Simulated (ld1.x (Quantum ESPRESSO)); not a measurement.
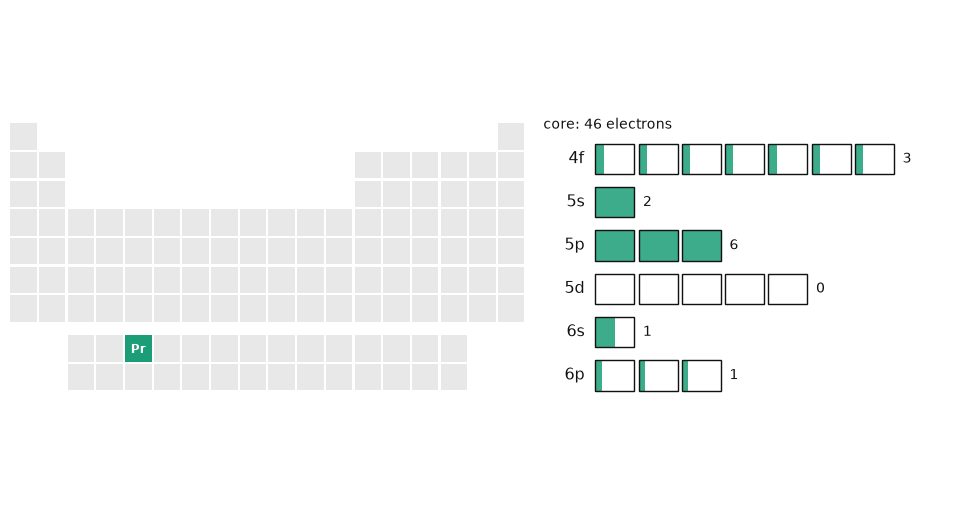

Figure 1. Left, the place of praseodymium in the periodic table; right, the valence shells of the reference configuration: a box for each of the 2l + 1 orbitals, shaded by the share of the shell that is filled, with the electron count at the right.

**Pr: pseudopotential generation (part 1 of 3)**

System: praseodymium (Pr, Z = 59), core [Kr] 4d10, reference valence 4f3 5s2 5p6 5d0 6s1 6p1, valence charge 13.
Method: PAW potential, PW91, fully relativistic, made with ld1.x (Quantum ESPRESSO) 7.5.

The input:
```
 &input
   title='Pr', zed=59., rel=2, dft='PW91', iswitch=3,
   config='[Xe] 4f3 5d0 6s1 6p1', rel_dist='average',
   nld=7, rlderiv=3.25, eminld=-5.0, emaxld=5.0, deld=0.02
 /
 &inputp
   pseudotype=3, lpaw=.true., tm=.true., lloc=-2, rcloc=2.90,
   nlcc=.false.,
   which_augfun='BESSEL', rmatch_augfun=1.45,
   file_pseudopw='Pr.UPF', file_wfcaegen='ae.wfc', file_wfcncgen='nc.wfc', file_beta='beta', file_chi='chi', file_wfcusgen='us.wfc'
 /
8
5S  1  0   2.00   0.00  1.90  2.40  0.0
6S  2  0   1.00   0.00  1.90  2.40  0.0
5P  2  1   6.00   0.00  2.30  2.55  0.0
6P  3  1   1.00   0.00  2.30  2.55  0.0
5D  3  2   0.00   0.00  2.60  3.00  0.0
5D  3  2   0.00   0.55  2.60  3.00  0.0
4F  4  3   3.00   0.00  1.35  1.55  0.0
4F  4  3   0.00   3.20  1.35  1.55  0.0
 &test
   configts(1)='4f3 5s2 5p6 5d0 6s1 6p1'
 /
```

Input of the test run:
```
 &input
   title='Pr', zed=59., rel=2, dft='PW91', iswitch=2,
   config='[Xe] 4f3 5d0 6s1 6p1', rel_dist='average'
 /
 &test
   file_pseudo='Pr.UPF', nconf=8,
   configts(1)='4f3 5s2 5p6 5d0 6s1 6p1',
   configts(2)='4f3 5s2 5p6 5d0 6s2 6p0',
   configts(3)='4f3 5s2 5p6 5d0 6s1 6p0',
   configts(4)='4f3 5s2 5p6 5d0 6s0 6p0',
   configts(5)='4f3 5s2 5p5 5d0 6s2 6p0',
   configts(6)='4f3 5s2 5p6 5d1 6s0 6p0',
   configts(7)='4f4 5s2 5p6 5d0 6s0 6p0',
   configts(8)='4f3 5s1 5p6 5d0 6s2 6p0'
 /
```

Hardware: 1 CPU thread, shared host.

Command:
```bash
ld1.x < Pr.in > Pr.out
```

Log:
```
     Program LD1 v.7.5
 state nlj           4           3   2.5000000000000000       not converged
 state nlj           4           3   3.5000000000000000       not converged
     --------------------------- All-electron run ----------------------------

     Pr
     dirac relativistic calculation

     atomic number is 59.00
     dft =PW91   lsd =0 sic =0 latt =0  beta=0.20 tr2=1.0E-14
     Exchange-correlation= PW91
                           (   1   4   2   2   0   0   0)
     mesh =1255 r(mesh) =  99.23220 a.u. xmin = -7.00 dx = 0.01250
     1 Ry =  13.60569312 eV, c = 137.03599908

     n l j   nl                  e(Ry)          e(Ha)          e(eV)
     Spin orbit split results
     1 0 0.5 1S 1( 2.00)     -3071.1625     -1535.5812    -41785.2938
     2 0 0.5 2S 1( 2.00)      -493.9330      -246.9665     -6720.3013
     2 1 0.5 2P 1( 2.00)      -466.8318      -233.4159     -6351.5705
     2 1 1.5 2P 1( 4.00)      -431.3745      -215.6872     -5869.1485
     3 0 0.5 3S 1( 2.00)      -106.6225       -53.3112     -1450.6729
     3 1 0.5 3P 1( 2.00)       -95.0974       -47.5487     -1293.8663
     3 1 1.5 3P 1( 4.00)       -88.0731       -44.0366     -1198.2957
     4 0 0.5 4S 1( 2.00)       -21.2570       -10.6285      -289.2157
     4 1 0.5 4P 1( 2.00)       -16.9450        -8.4725      -230.5480
     4 1 1.5 4P 1( 4.00)       -15.4320        -7.7160      -209.9633
     3 2 1.5 3D 1( 4.00)       -67.9616       -33.9808      -924.6648
     3 2 2.5 3D 1( 6.00)       -66.4477       -33.2238      -904.0665
     5 0 0.5 5S 1( 2.00)        -2.9549        -1.4774       -40.2035
     5 1 0.5 5P 1( 2.00)        -1.8096        -0.9048       -24.6214
     5 1 1.5 5P 1( 4.00)        -1.6040        -0.8020       -21.8236
     4 2 1.5 4D 1( 4.00)        -8.3538        -4.1769      -113.6597
     4 2 2.5 4D 1( 6.00)        -8.0885        -4.0442      -110.0494
     4 3 2.5 4F 1( 1.29)        -0.1929        -0.0964        -2.6240
     4 3 3.5 4F 1( 1.71)        -0.1677        -0.0839        -2.2818
     5 2 1.5 5D 1( 0.00)        -0.2238        -0.1119        -3.0446
     5 2 2.5 5D 1( 0.00)        -0.2108        -0.1054        -2.8674
     6 0 0.5 6S 1( 1.00)        -0.3034        -0.1517        -4.1281
     6 1 0.5 6P 1( 0.33)        -0.1410        -0.0705        -1.9187
     6 1 1.5 6P 1( 0.67)        -0.1279        -0.0639        -1.7396
     Averaged results
     1 0     1S 1( 2.00)     -3071.1625     -1535.5812    -41785.2938
     2 0     2S 1( 2.00)      -493.9330      -246.9665     -6720.3013
     2 1     2P 1( 6.00)      -443.1936      -221.5968     -6029.9559
     3 0     3S 1( 2.00)      -106.6225       -53.3112     -1450.6729
     3 1     3P 1( 6.00)       -90.4145       -45.2073     -1230.1525
     4 0     4S 1( 2.00)       -21.2570       -10.6285      -289.2157
     4 1     4P 1( 6.00)       -15.9363        -7.9682      -216.8248
     3 2     3D 1(10.00)       -67.0532       -33.5266      -912.3058
     5 0     5S 1( 2.00)        -2.9549        -1.4774       -40.2035
     5 1     5P 1( 6.00)        -1.6725        -0.8363       -22.7562
     4 2     4D 1(10.00)        -8.1946        -4.0973      -111.4935
     4 3     4F 1( 3.00)        -0.1785        -0.0892        -2.4285
     5 2     5D 1( 0.00)        -0.2160        -0.1080        -2.9383
     6 0     6S 1( 1.00)        -0.3034        -0.1517        -4.1281
     6 1     6P 1( 1.00)        -0.1322        -0.0661        -1.7993

     final scf error:  2.8E-15 reached in  34 iterations

     Etot =  -18487.383890 Ry,   -9243.691945 Ha, -251533.671861 eV

     Ekin =   19886.755887 Ry,    9943.377943 Ha,  270573.097806 eV
     Encl =  -45106.185706 Ry,  -22553.092853 Ha, -613700.920660 eV
     Eh   =    7167.677240 Ry,    3583.838620 Ha,   97521.216936 eV
     Exc  =    -435.631312 Ry,    -217.815656 Ha,   -5927.065943 eV

     normalization and overlap integrals

     s(1S/1S) =  1.000000  <r> =   0.0241  <r2> =    0.0008  r(max) =   0.0153
     s(2S/2S) =  1.000000  <r> =   0.1026  <r2> =    0.0125  r(max) =   0.0872
     s(2P/2P) =  1.000000  <r> =   0.0860  <r2> =    0.0091  r(max) =   0.0670
     s(2P/2P) =  1.000000  <r> =   0.0923  <r2> =    0.0104  r(max) =   0.0723
     s(3S/3S) =  1.000000  <r> =   0.2720  <r2> =    0.0847  r(max) =   0.2491
     s(3P/3P) =  1.000000  <r> =   0.2617  <r2> =    0.0796  r(max) =   0.2369
     s(3P/3P) =  1.000000  <r> =   0.2740  <r2> =    0.0871  r(max) =   0.2491
     s(4S/4S) =  1.000000  <r> =   0.6224  <r2> =    0.4374  r(max) =   0.5827
     s(4P/4P) =  1.000000  <r> =   0.6402  <r2> =    0.4664  r(max) =   0.5901
     s(4P/4P) =  1.000000  <r> =   0.6681  <r2> =    0.5078  r(max) =   0.6126
     s(3D/3D) =  1.000000  <r> =   0.2452  <r2> =    0.0709  r(max) =   0.1989
     s(3D/3D) =  1.000000  <r> =   0.2491  <r2> =    0.0730  r(max) =   0.2014
     s(5S/5S) =  1.000000  <r> =   1.5075  <r2> =    2.5561  r(max) =   1.3464
     s(5P/5P) =  1.000000  <r> =   1.7028  <r2> =    3.2914  r(max) =   1.4880
     s(5P/5P) =  1.000000  <r> =   1.7916  <r2> =    3.6460  r(max) =   1.5643
     s(4D/4D) =  1.000000  <r> =   0.7216  <r2> =    0.6046  r(max) =   0.6281
     s(4D/4D) =  1.000000  <r> =   0.7316  <r2> =    0.6215  r(max) =   0.6360
     s(4F/4F) =  1.000000  <r> =   1.1766  <r2> =    1.9804  r(max) =   0.6855
     s(4F/4F) =  1.000000  <r> =   1.2013  <r2> =    2.0889  r(max) =   0.6942
     s(5D/5D) =  1.000000  <r> =   3.1034  <r2> =   11.7865  r(max) =   2.1923
     s(5D/5D) =  1.000000  <r> =   3.1901  <r2> =   12.4718  r(max) =   2.2478
     s(6S/6S) =  1.000000  <r> =   4.4114  <r2> =   22.0249  r(max) =   3.7999
     s(6P/6P) =  1.000000  <r> =   5.7534  <r2> =   37.7746  r(max) =   4.8791
     s(6P/6P) =  1.000000  <r> =   6.0341  <r2> =   41.5366  r(max) =   5.1293

     ------------------------ End of All-electron run ------------------------

     --------------------- Generating PAW atomic setup --------------------

      Generating local potential from pseudized AE potential:
      Matching radius rcloc =   2.9000
      Enforcing V''(0)=0 (lloc=-2)

      Local pseudo, rcloc= 2.923 Estimated cut-off energy=     3.71 Ry

      Computing core charge for PAW:

       r > 1.04 : true rho core
       r < 1.04 : rho core = a sin(br)/r    a=  19.93  b=   2.60

      Integrated core pseudo-charge :  10.19

     Fully relativistic calculation: |psi|^2

     Wfc 5S LC norm =  0.99978957 SC norm =  0.00021039 missing  0.00000004
     Speed at rcutus      0.442 a.u.,  v/c =  0.003229,  (v/c)^2 = -0.00001042

     Wfc 6S LC norm =  0.99997559 SC norm =  0.00002280 missing  0.00000162
     Speed at rcutus      0.350 a.u.,  v/c =  0.002553,  (v/c)^2 =  0.00000652

     Wfc 5P LC norm =  0.99983503 SC norm =  0.00016490 missing  0.00000007
     Speed at rcutus      0.275 a.u.,  v/c =  0.002003,  (v/c)^2 = -0.00000401

     Wfc 5P LC norm =  0.99985019 SC norm =  0.00014951 missing  0.00000030
     Speed at rcutus      0.215 a.u.,  v/c =  0.001572,  (v/c)^2 = -0.00000247

     Wfc 6P LC norm =  0.99998647 SC norm =  0.00001300 missing  0.00000053
     Speed at rcutus      0.182 a.u.,  v/c =  0.001328,  (v/c)^2 =  0.00000176

     Wfc 6P LC norm =  0.99998763 SC norm =  0.00001027 missing  0.00000210
     Speed at rcutus      0.133 a.u.,  v/c =  0.000967,  (v/c)^2 =  0.00000094

     Wfc 5D LC norm =  0.99994672 SC norm =  0.00005322 missing  0.00000007
     Speed at rcutus      0.460 a.u.,  v/c =  0.003358,  (v/c)^2 =  0.00001128

     Wfc 5D LC norm =  0.99994948 SC norm =  0.00004703 missing  0.00000349
     Speed at rcutus      0.464 a.u.,  v/c =  0.003388,  (v/c)^2 =  0.00001148

     Wfc 4F LC norm =  0.99966321 SC norm =  0.00033679 missing  0.00000000
     Speed at rcutus      1.162 a.u.,  v/c =  0.008479,  (v/c)^2 =  0.00007190

     Wfc 4F LC norm =  0.99967045 SC norm =  0.00032914 missing  0.00000041
     Speed at rcutus      1.173 a.u.,  v/c =  0.008559,  (v/c)^2 =  0.00007325
      Wfc-us  5S rcutus= 2.393  Estimated cut-off energy=     9.62 Ry
      Wfc-us  6S rcutus= 2.393  Estimated cut-off energy=    19.33 Ry
      Wfc-us  5P rcutus= 2.579  Estimated cut-off energy=    12.77 Ry
      Wfc-us  5P rcutus= 2.579  Estimated cut-off energy=    12.64 Ry
      Wfc-us  6P rcutus= 2.579  Estimated cut-off energy=    23.32 Ry
      Wfc-us  6P rcutus= 2.579  Estimated cut-off energy=    22.54 Ry
      Wfc-us  5D rcutus= 2.997  Estimated cut-off energy=    12.70 Ry
      Wfc-us  5D rcutus= 2.997  Estimated cut-off energy=    12.67 Ry
      Wfc-us  5D rcutus= 2.997  Estimated cut-off energy=    17.67 Ry
      Wfc-us  5D rcutus= 2.997  Estimated cut-off energy=    17.19 Ry
      Wfc-us  4F rcutus= 1.564  Estimated cut-off energy=    64.43 Ry
      Wfc-us  4F rcutus= 1.564  Estimated cut-off energy=    64.38 Ry
      Wfc-us  4F rcutus= 1.564  Estimated cut-off energy=    56.14 Ry
      Wfc-us  4F rcutus= 1.564  Estimated cut-off energy=    56.01 Ry

     Required augmentation: BESSEL   radius:    1.450000
     Suggested rho cutoff for augmentation:  73.40 Ry

     Estimated PAW energy = -511.906975 Ryd

     The PAW screened D coefficients
    -0.88437    -0.06325     0.00000     0.00000     0.00000     0.00000
     0.00000     0.00000     0.00000     0.00000     0.00000     0.00000
     0.00000     0.00000
    -0.06325    -0.11710     0.00000     0.00000     0.00000     0.00000
     0.00000     0.00000     0.00000     0.00000     0.00000     0.00000
     0.00000     0.00000
     0.00000     0.00000    -1.58749     0.00000    -0.38443     0.00000
     0.00000     0.00000     0.00000     0.00000     0.00000     0.00000
     0.00000     0.00000
     0.00000     0.00000     0.00000    -1.28847     0.00000    -0.30984
     0.00000     0.00000     0.00000     0.00000     0.00000     0.00000
     0.00000     0.00000
     0.00000     0.00000    -0.38443     0.00000    -0.25668     0.00000
     0.00000     0.00000     0.00000     0.00000     0.00000     0.00000
     0.00000     0.00000
     0.00000     0.00000     0.00000    -0.30984     0.00000    -0.15212
     0.00000     0.00000     0.00000     0.00000     0.00000     0.00000
     0.00000     0.00000
     0.00000     0.00000     0.00000     0.00000     0.00000     0.00000
    -0.31365     0.00000    -0.25810     0.00000     0.00000     0.00000
     0.00000     0.00000
     0.00000     0.00000     0.00000     0.00000     0.00000     0.00000
     0.00000    -0.28637     0.00000    -0.23969     0.00000     0.00000
     0.00000     0.00000
     0.00000     0.00000     0.00000     0.00000     0.00000     0.00000
    -0.25810     0.00000    -0.22120     0.00000     0.00000     0.00000
     0.00000     0.00000
     0.00000     0.00000     0.00000     0.00000     0.00000     0.00000
     0.00000    -0.23969     0.00000    -0.20454     0.00000     0.00000
     0.00000     0.00000
     0.00000     0.00000     0.00000     0.00000     0.00000     0.00000
     0.00000     0.00000     0.00000     0.00000    -3.86885     0.00000
     0.33431     0.00000
     0.00000     0.00000     0.00000     0.00000     0.00000     0.00000
     0.00000     0.00000     0.00000     0.00000     0.00000    -3.84211
     0.00000     0.29652
     0.00000     0.00000     0.00000     0.00000     0.00000     0.00000
     0.00000     0.00000     0.00000     0.00000     0.33431     0.00000
     0.19753     0.00000
     0.00000     0.00000     0.00000     0.00000     0.00000     0.00000
     0.00000     0.00000     0.00000     0.00000     0.00000     0.29652
     0.00000     0.20132

     The PAW descreened D coefficients (US)
    -2.56694    -0.98054     0.00000     0.00000     0.00000     0.00000
     0.00000     0.00000     0.00000     0.00000     0.00000     0.00000
     0.00000     0.00000
    -0.98054    -0.57671     0.00000     0.00000     0.00000     0.00000
     0.00000     0.00000     0.00000     0.00000     0.00000     0.00000
     0.00000     0.00000
     0.00000     0.00000    -1.30152     0.00000    -0.80456     0.00000
     0.00000     0.00000     0.00000     0.00000     0.00000     0.00000
     0.00000     0.00000
     0.00000     0.00000     0.00000    -1.34322     0.00000    -0.62528
     0.00000     0.00000     0.00000     0.00000     0.00000     0.00000
     0.00000     0.00000
     0.00000     0.00000    -0.80456     0.00000    -0.54334     0.00000
     0.00000     0.00000     0.00000     0.00000     0.00000     0.00000
     0.00000     0.00000
     0.00000     0.00000     0.00000    -0.62528     0.00000    -0.32939
     0.00000     0.00000     0.00000     0.00000     0.00000     0.00000
     0.00000     0.00000
     0.00000     0.00000     0.00000     0.00000     0.00000     0.00000
    -0.07073     0.00000    -0.05660     0.00000     0.00000     0.00000
     0.00000     0.00000
     0.00000     0.00000     0.00000     0.00000     0.00000     0.00000
     0.00000    -0.09219     0.00000    -0.06169     0.00000     0.00000
     0.00000     0.00000
     0.00000     0.00000     0.00000     0.00000     0.00000     0.00000
    -0.05660     0.00000    -0.05811     0.00000     0.00000     0.00000
     0.00000     0.00000
     0.00000     0.00000     0.00000     0.00000     0.00000     0.00000
     0.00000    -0.06169     0.00000    -0.04643     0.00000     0.00000
     0.00000     0.00000
     0.00000     0.00000     0.00000     0.00000     0.00000     0.00000
     0.00000     0.00000     0.00000     0.00000    -1.93231     0.00000
     1.63649     0.00000
     0.00000     0.00000     0.00000     0.00000     0.00000     0.00000
     0.00000     0.00000     0.00000     0.00000     0.00000    -1.94833
     0.00000     1.58992
     0.00000     0.00000     0.00000     0.00000     0.00000     0.00000
     0.00000     0.00000     0.00000     0.00000     1.63649     0.00000
     1.00724     0.00000
     0.00000     0.00000     0.00000     0.00000     0.00000     0.00000
     0.00000     0.00000     0.00000     0.00000     0.00000     1.58992
     0.00000     1.01865

     ------------------- End of pseudopotential generation -------------------

 state nlj           4           3   2.5000000000000000       not converged
 state nlj           4           3   3.5000000000000000       not converged
```

(Continued in part 2.) Outcome of the run: generated.

Run time: the calculation behind this took 11 s (wall time) on one thread (processor not recorded).
